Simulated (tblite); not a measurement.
**Geometry relaxation, with input and output: C₆H₉NOSi**

The run: geometry relaxation of C₆H₉NOSi. Method and program: GFN2-xTB geometry optimisation, gas phase (tblite 0.8.0).

It belongs to a series of runs on one base structure; here: H on C replaced by CN.

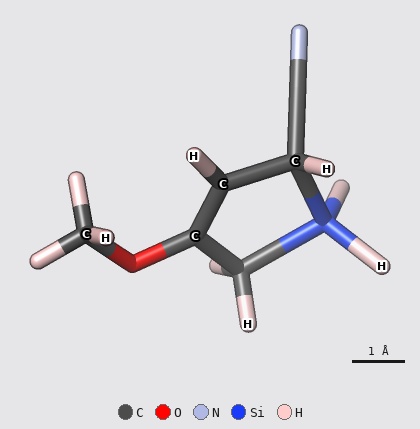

Figure 1. The starting structure (stick view, seen at a tilt). Bond lengths as drawn: C–C 1.34 to 1.52 Å, C–H 1.08 to 1.10 Å, C–N 1.16 Å, C–O 1.36 to 1.44 Å, C–Si 1.91 to 1.92 Å and H–Si 1.49 Å.

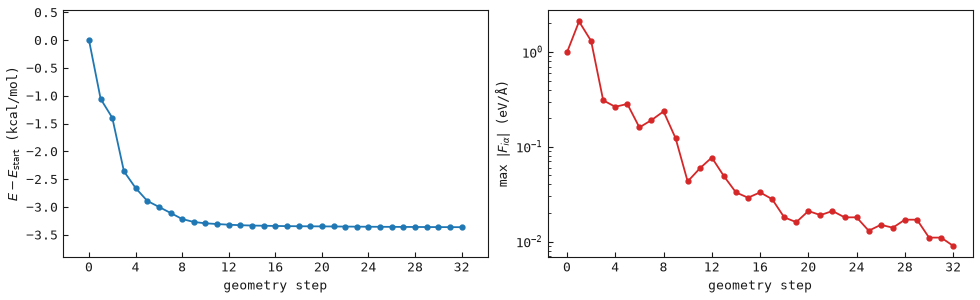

Figure 2. Progress of the relaxation, step by step (steps are counted from 0).

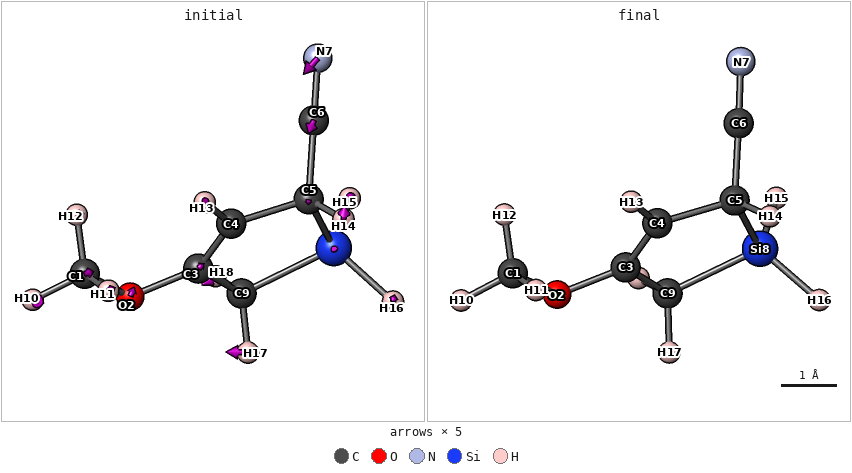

Figure 3. Before (left) and after (right) the relaxation, at one scale (ball-and-stick view, seen at a tilt). The pink arrows give the displacements, magnified 5 times. After 32 geometry steps the energy has fallen by 3.36 kcal/mol. Largest force component: 0.99 eV/Å at the start, 0.009 eV/Å at the end. The atom that moves furthest after the best rigid fit is H17 (0.086 Å). By element the largest moves are H 0.086 Å, N 0.085 Å, C 0.061 Å, O 0.042 Å, Si 0.023 Å. Distances before and after: C1–O2 1.439 → 1.407 Å, C5–C6 1.462 → 1.431 Å, Si8–H15 1.490 → 1.461 Å, C4–H13 1.097 → 1.078 Å. Among the angles that change: C6–C5–H14 111.6° → 107.3°, Si8–C9–H17 109.9° → 113.9°, H17–C9–H18 109.9° → 106.1°. (Atoms are counted from 1 in the order of the input.)

These pictures come from the run below.

### Input file
```
{"job": {"kind": "relax", "xc": "GFN2-xTB", "basis": "xTB"}, "charge": 0, "multiplicity": 1}
C      2.915400    -0.107200     0.017100
O      1.898200    -0.049400    -0.999500
C      0.609800     0.061800    -0.578500
C      0.136500     0.180900     0.672800
C     -1.364100     0.295900     0.904700
C     -1.872800    -0.801400     1.726800
N     -2.262900    -1.651900     2.405100
Si    -2.096800     0.256100    -0.865700
C     -0.400600     0.066200    -1.713400
H      3.872100    -0.213600    -0.472800
H      2.922100     0.822200     0.596400
H      2.758500    -0.974200     0.673100
H      0.779600     0.184400     1.561400
H     -1.581100     1.266600     1.352200
H     -2.982200    -0.914400    -1.124700
H     -2.757000     1.544400    -1.209600
H     -0.223500     0.913700    -2.387500
H     -0.359800    -0.874000    -2.276200
```

The first line tells a small driver script what to run in tblite; the rest is the geometry in Å.

Run as:
```bash
OMP_NUM_THREADS=1 python <driver script> task.json out
```

### The program's output
```
step      E/eV     max force
  0    -709.80994    1.440
  1    -709.85575    2.638
  2    -709.87047    1.808
  3    -709.91220    0.373
  4    -709.92519    0.367
  5    -709.93526    0.391
  6    -709.93995    0.195
  7    -709.94465    0.212
  8    -709.94942    0.291
  9    -709.95173    0.177
 10    -709.95276    0.063
 11    -709.95332    0.060
 12    -709.95385    0.086
 13    -709.95425    0.060
 14    -709.95450    0.034
 15    -709.95466    0.030
 16    -709.95482    0.040
 17    -709.95496    0.036
 18    -709.95505    0.019
 19    -709.95511    0.020
 20    -709.95516    0.029
 21    -709.95523    0.027
 22    -709.95531    0.024
 23    -709.95538    0.021
 24    -709.95544    0.022
 25    -709.95549    0.017
 26    -709.95553    0.018
 27    -709.95557    0.019
 28    -709.95562    0.019
 29    -709.95567    0.018
 30    -709.95571    0.013
 31    -709.95575    0.012
 32    -709.95577    0.010
```

### Trajectory as extended XYZ (Å, eV, eV/Å), 12 of the 33 frames kept, from step=0 to step=32
```
18
Properties=species:S:1:pos:R:3:forces:R:3 step=0 energy=-709.80994
C     2.9154   -0.1072    0.0171   -0.7320   0.0330  -0.2500
O     1.8982   -0.0494   -0.9995    0.4880  -0.0520   0.7380
C     0.6098    0.0618   -0.5785   -0.6400   0.0500   0.2450
C     0.1365    0.1809    0.6728    0.4590  -0.1970   0.0260
C    -1.3641    0.2959    0.9047    0.1840  -0.7540   0.0230
C    -1.8728   -0.8014    1.7268    0.0270   0.1120   0.4540
N    -2.2629   -1.6519    2.4051    0.4810   0.9900  -0.9290
Si   -2.0968    0.2561   -0.8657   -0.5350  -0.1730  -0.4270
C    -0.4006    0.0662   -1.7134   -0.1280   0.0770   0.2230
H     3.8721   -0.2136   -0.4728    0.0940  -0.0300  -0.3330
H     2.9221    0.8222    0.5964   -0.0680  -0.1210   0.0480
H     2.7585   -0.9742    0.6731   -0.0650   0.2080  -0.0510
H     0.7796    0.1844    1.5614   -0.3380  -0.0050  -0.4520
H    -1.5811    1.2666    1.3522   -0.1120  -0.1480   0.4060
H    -2.9822   -0.9144   -1.1247    0.2460   0.4150   0.1300
H    -2.7570    1.5444   -1.2096    0.1300  -0.3450   0.1350
H    -0.2235    0.9137   -2.3875    0.2340  -0.4090   0.0250
H    -0.3598   -0.8740   -2.2762    0.2750   0.3500  -0.0120
18
Properties=species:S:1:pos:R:3:forces:R:3 step=3 energy=-709.91220
C     2.8991   -0.1058    0.0114    0.0990   0.0190   0.0840
O     1.9009   -0.0503   -0.9769   -0.2490   0.0090  -0.1160
C     0.5965    0.0622   -0.5755   -0.0430  -0.0140   0.1950
C     0.1416    0.1719    0.6752   -0.1120  -0.1210  -0.1970
C    -1.3548    0.2784    0.9010    0.0270   0.2800  -0.2100
C    -1.8604   -0.7765    1.7296    0.0800  -0.0210   0.1550
N    -2.2537   -1.6333    2.3847    0.1140   0.2660  -0.2350
Si   -2.1130    0.2500   -0.8791    0.1160   0.0000   0.0760
C    -0.4075    0.0686   -1.7038   -0.0340  -0.0020   0.0400
H     3.8680   -0.2141   -0.4852   -0.2520   0.0140  -0.1390
H     2.9188    0.8172    0.5995   -0.0400  -0.0240   0.0810
H     2.7549   -0.9662    0.6725   -0.0580   0.0410   0.0590
H     0.7706    0.1838    1.5482    0.0560  -0.0270   0.0480
H    -1.5843    1.2519    1.3675    0.0130  -0.3090   0.1290
H    -2.9750   -0.8999   -1.1199   -0.0870  -0.0200   0.0170
H    -2.7526    1.5307   -1.2038   -0.0230  -0.0680   0.0560
H    -0.2117    0.8965   -2.3869    0.1920  -0.1400  -0.0190
H    -0.3464   -0.8588   -2.2767    0.2010   0.1180  -0.0210
18
Properties=species:S:1:pos:R:3:forces:R:3 step=6 energy=-709.93995
C     2.8941   -0.1038    0.0137   -0.1480   0.0040  -0.0470
O     1.8866   -0.0503   -0.9758    0.0620  -0.0080   0.0180
C     0.5897    0.0600   -0.5701    0.0200  -0.0270  -0.0950
C     0.1358    0.1616    0.6736    0.0560   0.0600   0.1280
C    -1.3509    0.2879    0.8862   -0.0320  -0.0240   0.0970
C    -1.8438   -0.7575    1.7297    0.0210  -0.0150  -0.1510
N    -2.2463   -1.6173    2.3690   -0.0020  -0.0480   0.0860
Si   -2.1106    0.2473   -0.8788   -0.0050  -0.0200  -0.0390
C    -0.4094    0.0691   -1.6984    0.0960  -0.0170  -0.0780
H     3.8469   -0.2132   -0.5032   -0.0990   0.0090  -0.0970
H     2.9143    0.8145    0.6075   -0.0260   0.0210   0.0220
H     2.7487   -0.9606    0.6775   -0.0340  -0.0100   0.0290
H     0.7699    0.1806    1.5456   -0.0130  -0.0460   0.0230
H    -1.5847    1.2292    1.3864    0.0030   0.1600   0.1110
H    -2.9805   -0.8972   -1.1164   -0.0650  -0.0360   0.0240
H    -2.7542    1.5215   -1.1971   -0.0590   0.0310   0.0220
H    -0.1903    0.8811   -2.3886    0.1210   0.0570  -0.0220
H    -0.3241   -0.8466   -2.2791    0.1040  -0.0900  -0.0290
18
Properties=species:S:1:pos:R:3:forces:R:3 step=9 energy=-709.95173
C     2.8796   -0.1025    0.0128    0.0760  -0.0080   0.0260
O     1.8825   -0.0513   -0.9768   -0.0780  -0.0090   0.0280
C     0.5870    0.0567   -0.5695    0.0150   0.0210  -0.0100
C     0.1383    0.1642    0.6772   -0.0430   0.0660  -0.0060
C    -1.3510    0.2972    0.8888    0.0440   0.0530   0.0150
C    -1.8376   -0.7588    1.7176   -0.1010  -0.1230   0.0770
N    -2.2403   -1.6114    2.3686    0.0550   0.0190  -0.0280
Si   -2.1077    0.2443   -0.8833   -0.0010   0.0110  -0.0560
C    -0.3998    0.0667   -1.7063   -0.0260  -0.0140  -0.0150
H     3.8218   -0.2114   -0.5234   -0.0070   0.0010   0.0230
H     2.9078    0.8149    0.6128   -0.0420  -0.0170  -0.0590
H     2.7406   -0.9584    0.6827   -0.0270   0.0130  -0.0410
H     0.7703    0.1728    1.5503   -0.0030  -0.0250   0.0080
H    -1.5837    1.2351    1.4081    0.0270   0.0090  -0.0270
H    -2.9914   -0.9002   -1.1113    0.0380   0.0510   0.0370
H    -2.7626    1.5201   -1.1906   -0.0090  -0.0310   0.0130
H    -0.1635    0.8805   -2.3920    0.0420   0.0050   0.0150
H    -0.2990   -0.8520   -2.2840    0.0400  -0.0230  -0.0010
18
Properties=species:S:1:pos:R:3:forces:R:3 step=12 energy=-709.95385
C     2.8798   -0.1030    0.0129   -0.0420  -0.0030  -0.0310
O     1.8784   -0.0529   -0.9750    0.0180  -0.0130  -0.0180
C     0.5852    0.0583   -0.5687   -0.0270   0.0060   0.0240
C     0.1366    0.1707    0.6778   -0.0050  -0.0060   0.0080
C    -1.3510    0.2999    0.8909   -0.0550  -0.0330  -0.0120
C    -1.8420   -0.7621    1.7166    0.0290   0.0770  -0.0260
N    -2.2367   -1.6151    2.3703    0.0060  -0.0510   0.0080
Si   -2.1057    0.2456   -0.8870    0.0280   0.0190   0.0340
C    -0.3988    0.0652   -1.7093    0.0230   0.0040   0.0120
H     3.8190   -0.2112   -0.5251    0.0320  -0.0060   0.0070
H     2.9029    0.8148    0.6086   -0.0150   0.0210  -0.0120
H     2.7369   -0.9580    0.6804   -0.0040  -0.0180   0.0010
H     0.7695    0.1692    1.5513   -0.0130  -0.0010  -0.0110
H    -1.5812    1.2384    1.4093   -0.0050  -0.0040  -0.0120
H    -2.9901   -0.8967   -1.1068    0.0130   0.0080   0.0210
H    -2.7655    1.5179   -1.1887   -0.0150   0.0040  -0.0040
H    -0.1552    0.8808   -2.3911    0.0130  -0.0160   0.0030
H    -0.2910   -0.8551   -2.2848    0.0190   0.0120   0.0100
18
Properties=species:S:1:pos:R:3:forces:R:3 step=15 energy=-709.95466
C     2.8775   -0.1037    0.0107    0.0020  -0.0020   0.0010
O     1.8762   -0.0549   -0.9759    0.0010  -0.0060  -0.0120
C     0.5833    0.0593   -0.5669    0.0210  -0.0140  -0.0060
C     0.1340    0.1725    0.6788    0.0020  -0.0290   0.0010
C    -1.3545    0.3000    0.8904    0.0150   0.0180   0.0080
C    -1.8431   -0.7603    1.7174    0.0020  -0.0200   0.0120
N    -2.2322   -1.6184    2.3687    0.0200   0.0030  -0.0180
Si   -2.1028    0.2481   -0.8865   -0.0150   0.0050  -0.0090
C    -0.3968    0.0650   -1.7090    0.0030   0.0090   0.0060
H     3.8198   -0.2117   -0.5247   -0.0120  -0.0020   0.0140
H     2.8986    0.8161    0.6048   -0.0070  -0.0040  -0.0120
H     2.7345   -0.9590    0.6790    0.0030   0.0040  -0.0040
H     0.7676    0.1674    1.5510   -0.0100   0.0070   0.0150
H    -1.5809    1.2388    1.4085   -0.0250   0.0160  -0.0030
H    -2.9876   -0.8937   -1.1021    0.0040  -0.0100   0.0110
H    -2.7684    1.5169   -1.1881   -0.0070   0.0160  -0.0080
H    -0.1493    0.8790   -2.3905    0.0040   0.0060  -0.0090
H    -0.2847   -0.8549   -2.2839    0.0000   0.0020   0.0130
18
Properties=species:S:1:pos:R:3:forces:R:3 step=17 energy=-709.95496
C     2.8761   -0.1041    0.0095    0.0240  -0.0020   0.0150
O     1.8761   -0.0564   -0.9777   -0.0110  -0.0080   0.0120
C     0.5840    0.0585   -0.5663    0.0020  -0.0040  -0.0070
C     0.1334    0.1704    0.6793    0.0070  -0.0020  -0.0040
C    -1.3554    0.3010    0.8909    0.0280   0.0220  -0.0020
C    -1.8425   -0.7597    1.7178   -0.0040  -0.0260   0.0070
N    -2.2291   -1.6206    2.3670    0.0190   0.0050  -0.0140
Si   -2.1026    0.2497   -0.8865   -0.0120   0.0040  -0.0200
C    -0.3954    0.0659   -1.7083   -0.0220   0.0060  -0.0060
H     3.8195   -0.2121   -0.5233   -0.0050  -0.0010   0.0010
H     2.8963    0.8166    0.6023   -0.0090  -0.0090  -0.0070
H     2.7339   -0.9593    0.6783   -0.0040   0.0100  -0.0030
H     0.7659    0.1674    1.5521   -0.0030  -0.0010   0.0180
H    -1.5832    1.2404    1.4078   -0.0100   0.0050  -0.0040
H    -2.9863   -0.8937   -1.0992    0.0040  -0.0060   0.0070
H    -2.7703    1.5182   -1.1887    0.0030   0.0030  -0.0050
H    -0.1468    0.8787   -2.3910    0.0030   0.0050   0.0010
H    -0.2825   -0.8546   -2.2823   -0.0100   0.0010   0.0090
18
Properties=species:S:1:pos:R:3:forces:R:3 step=20 energy=-709.95516
C     2.8764   -0.1046    0.0095   -0.0090  -0.0020  -0.0030
O     1.8757   -0.0584   -0.9778    0.0020  -0.0100   0.0020
C     0.5840    0.0578   -0.5662   -0.0070   0.0040   0.0060
C     0.1339    0.1694    0.6797    0.0000   0.0180   0.0050
C    -1.3546    0.3026    0.8908   -0.0130  -0.0060  -0.0070
C    -1.8416   -0.7600    1.7172    0.0140   0.0140  -0.0210
N    -2.2254   -1.6227    2.3653    0.0100  -0.0060  -0.0040
Si   -2.1033    0.2512   -0.8875    0.0020   0.0000   0.0090
C    -0.3961    0.0670   -1.7083    0.0040   0.0000   0.0020
H     3.8197   -0.2127   -0.5225    0.0050  -0.0020  -0.0080
H     2.8940    0.8166    0.6003    0.0000   0.0050   0.0080
H     2.7332   -0.9590    0.6781    0.0000  -0.0030   0.0130
H     0.7644    0.1672    1.5543    0.0000  -0.0060   0.0000
H    -1.5854    1.2421    1.4067    0.0070  -0.0040  -0.0010
H    -2.9850   -0.8943   -1.0966    0.0010  -0.0040   0.0020
H    -2.7713    1.5195   -1.1898    0.0020   0.0010  -0.0060
H    -0.1451    0.8791   -2.3912   -0.0020   0.0020   0.0030
H    -0.2824   -0.8544   -2.2804   -0.0160  -0.0010  -0.0020
18
Properties=species:S:1:pos:R:3:forces:R:3 step=23 energy=-709.95538
C     2.8762   -0.1056    0.0097   -0.0150  -0.0020  -0.0010
O     1.8746   -0.0628   -0.9770    0.0030  -0.0020  -0.0070
C     0.5832    0.0575   -0.5652    0.0120  -0.0010   0.0010
C     0.1342    0.1719    0.6808   -0.0090   0.0080  -0.0040
C    -1.3546    0.3047    0.8892   -0.0080   0.0050   0.0040
C    -1.8385   -0.7599    1.7138    0.0010  -0.0030   0.0000
N    -2.2181   -1.6250    2.3613    0.0100  -0.0050  -0.0060
Si   -2.1042    0.2529   -0.8879    0.0030  -0.0020   0.0030
C    -0.3969    0.0684   -1.7078    0.0150  -0.0040   0.0110
H     3.8199   -0.2135   -0.5230   -0.0180   0.0000   0.0110
H     2.8912    0.8169    0.5993    0.0090  -0.0030  -0.0020
H     2.7323   -0.9585    0.6804    0.0130   0.0000   0.0070
H     0.7628    0.1657    1.5572   -0.0030   0.0010  -0.0170
H    -1.5867    1.2431    1.4056    0.0030   0.0060   0.0070
H    -2.9833   -0.8958   -1.0929    0.0000   0.0040  -0.0010
H    -2.7719    1.5208   -1.1922   -0.0010  -0.0030  -0.0040
H    -0.1434    0.8797   -2.3908   -0.0060  -0.0030   0.0020
H    -0.2856   -0.8541   -2.2787   -0.0080   0.0030  -0.0060
18
Properties=species:S:1:pos:R:3:forces:R:3 step=26 energy=-709.95553
C     2.8747   -0.1065    0.0101    0.0090  -0.0010   0.0110
O     1.8742   -0.0659   -0.9769   -0.0030   0.0000   0.0080
C     0.5836    0.0573   -0.5646   -0.0080  -0.0040  -0.0090
C     0.1335    0.1745    0.6808    0.0010  -0.0050  -0.0090
C    -1.3554    0.3068    0.8886    0.0070   0.0100   0.0060
C    -1.8363   -0.7600    1.7115   -0.0040  -0.0040   0.0090
N    -2.2120   -1.6275    2.3580    0.0070  -0.0080  -0.0050
Si   -2.1043    0.2539   -0.8879    0.0010   0.0030  -0.0040
C    -0.3963    0.0688   -1.7066   -0.0150  -0.0020  -0.0090
H     3.8181   -0.2142   -0.5222    0.0000  -0.0030   0.0030
H     2.8902    0.8168    0.5985    0.0010   0.0000  -0.0020
H     2.7332   -0.9583    0.6829    0.0030  -0.0010   0.0030
H     0.7615    0.1648    1.5571    0.0030   0.0080  -0.0050
H    -1.5873    1.2446    1.4058   -0.0030   0.0060   0.0100
H    -2.9822   -0.8962   -1.0907   -0.0010   0.0060  -0.0030
H    -2.7723    1.5212   -1.1944    0.0000  -0.0060  -0.0030
H    -0.1431    0.8797   -2.3901   -0.0030  -0.0010   0.0020
H    -0.2887   -0.8536   -2.2783    0.0050   0.0010  -0.0030
18
Properties=species:S:1:pos:R:3:forces:R:3 step=29 energy=-709.95567
C     2.8740   -0.1075    0.0119    0.0000   0.0010  -0.0040
O     1.8737   -0.0688   -0.9757    0.0000  -0.0050   0.0030
C     0.5828    0.0565   -0.5653   -0.0090  -0.0030   0.0040
C     0.1328    0.1762    0.6797   -0.0020  -0.0020   0.0090
C    -1.3556    0.3098    0.8892   -0.0100  -0.0070   0.0030
C    -1.8346   -0.7600    1.7106    0.0080   0.0110  -0.0030
N    -2.2055   -1.6315    2.3544    0.0030  -0.0050  -0.0040
Si   -2.1043    0.2551   -0.8879   -0.0050   0.0010   0.0140
C    -0.3975    0.0688   -1.7068    0.0020  -0.0020  -0.0080
H     3.8167   -0.2154   -0.5208    0.0170  -0.0050  -0.0050
H     2.8898    0.8170    0.5977   -0.0020   0.0070   0.0080
H     2.7347   -0.9583    0.6860   -0.0070  -0.0030   0.0060
H     0.7610    0.1656    1.5557    0.0090   0.0100   0.0000
H    -1.5881    1.2470    1.4079    0.0020  -0.0040   0.0040
H    -2.9813   -0.8954   -1.0893   -0.0060   0.0000  -0.0040
H    -2.7728    1.5208   -1.1970   -0.0050   0.0060  -0.0040
H    -0.1435    0.8797   -2.3895   -0.0020   0.0070  -0.0090
H    -0.2909   -0.8531   -2.2788    0.0060  -0.0080  -0.0090
18
Properties=species:S:1:pos:R:3:forces:R:3 step=32 energy=-709.95577
C     2.8739   -0.1083    0.0131   -0.0010   0.0000  -0.0030
O     1.8729   -0.0718   -0.9744    0.0000  -0.0040  -0.0010
C     0.5814    0.0554   -0.5655    0.0060   0.0000   0.0050
C     0.1319    0.1773    0.6795    0.0000   0.0050   0.0030
C    -1.3564    0.3121    0.8900    0.0010  -0.0010  -0.0010
C    -1.8325   -0.7596    1.7099    0.0010  -0.0060   0.0010
N    -2.1995   -1.6351    2.3506    0.0010  -0.0010   0.0000
Si   -2.1049    0.2563   -0.8869   -0.0020   0.0000  -0.0050
C    -0.3985    0.0685   -1.7078    0.0060  -0.0020   0.0050
H     3.8169   -0.2170   -0.5201   -0.0030  -0.0010   0.0050
H     2.8891    0.8175    0.5976    0.0000  -0.0060  -0.0020
H     2.7351   -0.9583    0.6890   -0.0050   0.0070  -0.0020
H     0.7615    0.1676    1.5547    0.0030   0.0090   0.0010
H    -1.5887    1.2485    1.4101    0.0030  -0.0040   0.0000
H    -2.9814   -0.8947   -1.0885   -0.0060   0.0010  -0.0010
H    -2.7739    1.5210   -1.1995   -0.0020   0.0040   0.0010
H    -0.1440    0.8802   -2.3899   -0.0040  -0.0030  -0.0020
H    -0.2917   -0.8534   -2.2802    0.0020   0.0020  -0.0030
```

### Results in brief

- outcome: converged
- total energy: −709.9558 eV
- hardware: 1 CPU thread, shared host
- peak memory: 0.18 GiB

Cost: the GFN2-xTB geometry optimisation behind this (18 atoms in its input) took 0.44 s of wall time on one thread of Arm Neoverse N1. The machine was shared with other jobs.
